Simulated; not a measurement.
ClGeH₃···H₂O

Input

```
crystal:
  periodic: [false, false, false]
  atoms:
    - { symbol: Ge, position_ang: [0.0, 0.0, 0.0] }
    - { symbol: H, position_ang: [0.0, 0.0, 1.9] }
    - { symbol: Cl, position_ang: [2.0935, 0.0, -0.7393] }
    - { symbol: H, position_ang: [-0.73, 1.2648, -0.5162] }
    - { symbol: H, position_ang: [-0.73, -1.2648, -0.5162] }
    - { symbol: O, position_ang: [1.0856, 1.6372, 0.6527] }
    - { symbol: H, position_ang: [1.8625, 1.3234, 1.2167] }
    - { symbol: H, position_ang: [0.5492, 0.8282, 1.8011] }
basis:
  gaussian: { orbitals: def2-SVP }
hamiltonian:
  xc: b3lyp
  dispersion: d4
relax:
  f_tol: 0.15
  max_steps: 25
  restrain:
    - { distance: [0, 5], at: 2.97, k: 30.0 }
    - { distance: [7, 1], at: 1.86, k: 30.0 }
    - { distance: [0, 1], at: 1.55, k: 30.0 }
    - { distance: [7, 5], at: 1.01, k: 30.0 }
output:
  orbitals: {}
```

Run with:

```sh
dft run input.yaml --threads 2 --pin off --max-ram 3072MiB --backend cpu --events-out ev --progress --plain --runs-dir out
```

The fields are those of the run's last geometry, not of the input's.

Not at a stationary point (largest force 0.9 eV/Å).

The calculation used RKS B3LYP-D4/def2-SVP.

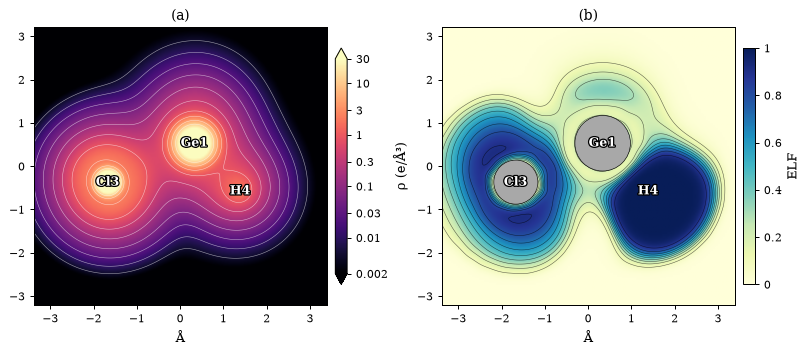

Figure 1. (a) electron density; (b) electron localisation function on the plane of atoms Cl3, Ge1 and H4. Grey discs cover the atomic cores in the ELF map.

Q: Interpret the plot.

A: Atoms in the plane: Ge, Cl and H.
Ge–Cl (2.20 Å): the density is about 0.67 e/Å³ at the midpoint; the ELF peaks at about 0.85 in the valence shell of Cl, 0.9 Å from its nucleus, and is about 0.65 at the midpoint.
Ge–H (1.53 Å): ρ is about 1.1 e/Å³ halfway; the ELF climbs to about 1 towards the hydrogen.
The ELF also peaks beside Cl3, away from the bonds: lone-pair regions.

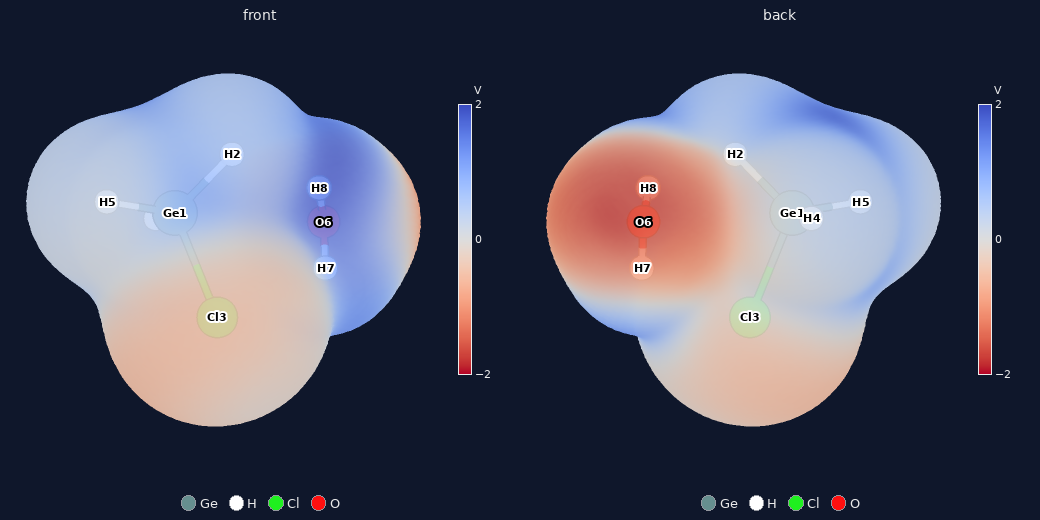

Figure 2. The molecular electrostatic potential painted on the density surface at 0.001 e/bohr³, seen from the front and from behind; red is negative and blue positive.

Q: Which sites attract a positive test charge, and which a negative one?

A: A positive charge is drawn to the negative regions and a negative charge to the positive ones. The most negative region (about −1.5 V, or −35 kcal/mol for a unit charge) lies over O6, the most positive (about +1.6 V, or +37 kcal/mol for a unit charge) over Ge1 and H8. O6 is a likely acceptor of a hydrogen bond.

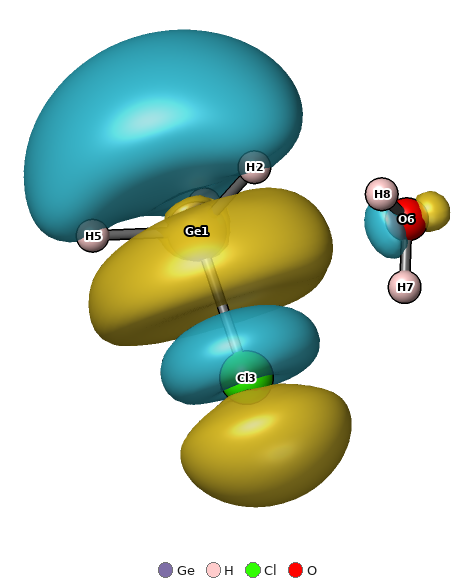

Figure 3. One frontier orbital at ±0.06 Å⁻³ᐟ² (yellow and cyan are the two phases), seen across its widest extent.

Q: Which orbital is it: HOMO or LUMO?

A: The LUMO, at −0.55 eV. By Hirshfeld shares it lies mainly on Ge1 (about 55 %) and Cl3 (about 30 %).

The B3LYP-D4/def2-SVP relaxation behind this (8 atoms in its input) took 20 s (wall time) on 2 threads of Arm Neoverse V2, with a peak memory of 0.19 GiB. The host was shared with other jobs. The program was a development build.
